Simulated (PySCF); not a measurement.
## Atomic calculation for Al⁻

Al⁻, configuration 1s2 2s2 2p6 3s2 3p2, multiplicity 3. Computed at this level: unrestricted PBE0, aug-cc-pCVTZ-DK plus 1 even-tempered diffuse shell per l, spin-free X2C-1e, Gaussian nucleus (PySCF).

### The input
```python
from pyscf import gto, scf, dft, mp, cc
import basis_set_exchange as bse
mol = gto.M(atom="Al 0 0 0", charge=-1, spin=2, symmetry="D2h",
            basis=gto.basis.parse(bse.get_basis("aug-cc-pCVTZ-DK", elements=["Al"], fmt="nwchem", augment_diffuse=1)),
            nucmod="G")
mf = dft.UKS(mol, xc="PBE0").sfx2c1e()
mf.irrep_nelec = {'Ag': (3, 3), 'B1u': (2, 1), 'B2u': (2, 1), 'B3u': (1, 1)}
mf.kernel()
```

The script is an equivalent of what the driver set up; the driver started from orbitals of its own, so the log can be shorter than this script's would be, and it computed the properties (radii, ⟨L²⟩, response) afterwards. It held the occupations shell by shell, which the script's counts by irreducible representation don't always enforce.

Hardware: 1 CPU thread, shared host.

### Log (extracts)
```
damping factor = 0
level_shift factor = 0
DIIS = <class 'pyscf.scf.diis.CDIIS'>
diis_start_cycle = 1
diis_space = 10
diis_damp = 0
SCF conv_tol = 1e-09
SCF conv_tol_grad = None
number electrons alpha = 8  beta = 6
XC functionals = PBE0
    C. Adamo and V. Barone.,  J. Chem. Phys. 110, 6158 (1999)
    M. Ernzerhof and G. E. Scuseria.,  J. Chem. Phys. 110, 5029 (1999)
cycle= 1 E= -242.713666576205  delta_E= -0.00546  |g|= 0.0113  |ddm|= 0.285
cycle= 2 E= -242.713880217788  delta_E= -0.000214  |g|= 0.00824  |ddm|= 0.141
cycle= 3 E= -242.714026390202  delta_E= -0.000146  |g|= 0.00342  |ddm|= 0.0615
cycle= 4 E= -242.714045550323  delta_E= -1.92e-05  |g|= 0.000868  |ddm|= 0.0233
cycle= 5 E= -242.71404881638  delta_E= -3.27e-06  |g|= 0.000168  |ddm|= 0.015
cycle= 6 E= -242.714049029267  delta_E= -2.13e-07  |g|= 3.63e-05  |ddm|= 0.00366
cycle= 7 E= -242.714049039593  delta_E= -1.03e-08  |g|= 1.16e-05  |ddm|= 0.00107
cycle= 8 E= -242.714049040202  delta_E= -6.09e-10  |g|= 1.8e-06  |ddm|= 0.000173
converged SCF energy = -242.714049040202  <S^2> = 2.0053861  2S+1 = 3.0035886
```

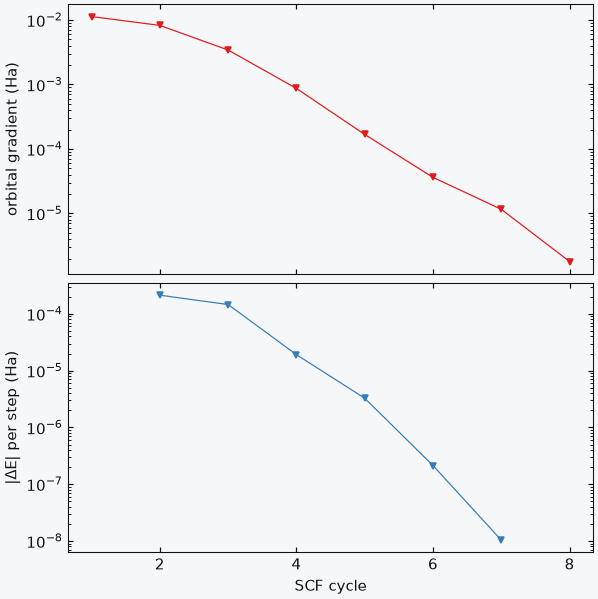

**Figure 1.** Convergence: orbital gradient and change of the energy from step to step (the smallest changes aren't drawn) against the SCF cycle. The residual falls at every step. It goes from 0.011 to 1.8×10⁻⁶ in 8 steps.

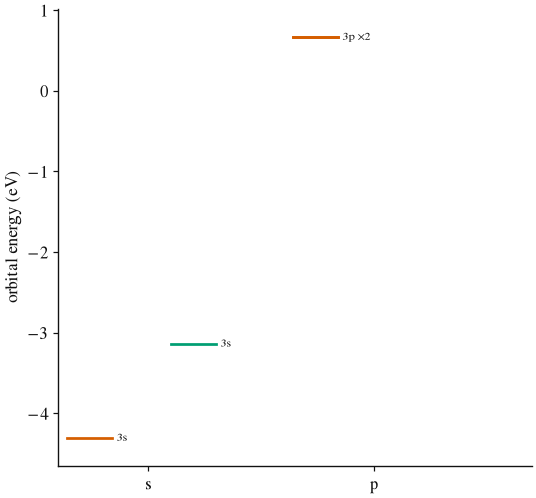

**Figure 2.** Orbital energies of the mean field, from the top down to −4.30 eV, by angular momentum, α spin at the left of each column and β at the right; ×n counts the orbitals under one label. The highest filled orbital is 3p α at 0.669 eV, the lowest empty one p α at 1.39 eV. A filled level above zero isn't a property of the atom (see the remarks).

### Results in brief

| quantity | value |
| --- | --- |
| outcome | converged; a filled orbital lies above zero |
| total energy | −242.714049 hartree |
| ⟨S²⟩ | 2.005 |
| ⟨L²⟩ | 2.02 |
| SCF iterations | 8 |
| CPU time | 1.3 s (integrals apart) |

### Remarks

The highest filled orbital (3p, 0.669 eV) lies above zero. That is common for anions, where the functional's self-interaction leaves the outer electrons unbound; only the finite basis holds them, so such levels depend on it.
